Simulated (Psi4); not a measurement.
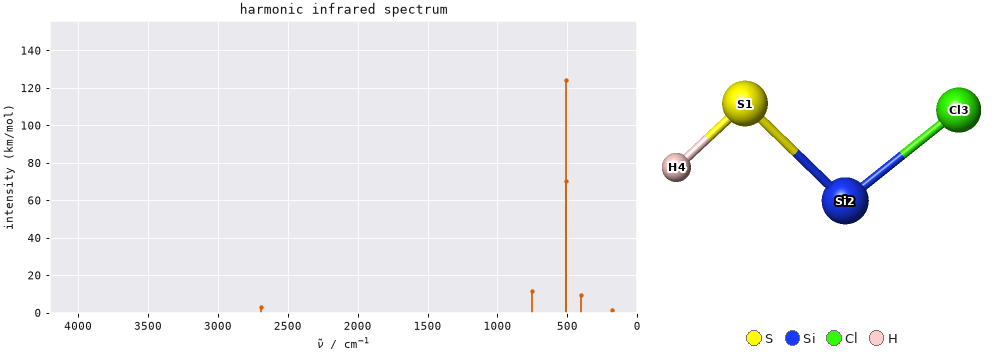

Infrared spectrum of SiHSCl, SMILES S[Si]Cl. Unscaled harmonic wavenumbers and double-harmonic intensities, PBE0/def2-TZVP (dispersion D4) with Psi4 1.11, at a geometry relaxed at this level, isolated molecule.

> Which is the highest mode?

2694.0 cm⁻¹ (3.0 km/mol).

> Which lines are the most intense?

512.9 cm⁻¹ (124.4 km/mol), 507.1 cm⁻¹ (70.4 km/mol) and 754.9 cm⁻¹ (11.6 km/mol).

> List the modes.

| cm⁻¹ | km/mol |
| --- | --- |
| 180.6 | 1.4 |
| 401.1 | 9.4 |
| 507.1 | 70.4 |
| 512.9 | 124.4 |
| 754.9 | 11.6 |
| 2694.0 | 3.0 |

Caveats: closed-shell singlet; other spin states weren't compared here.
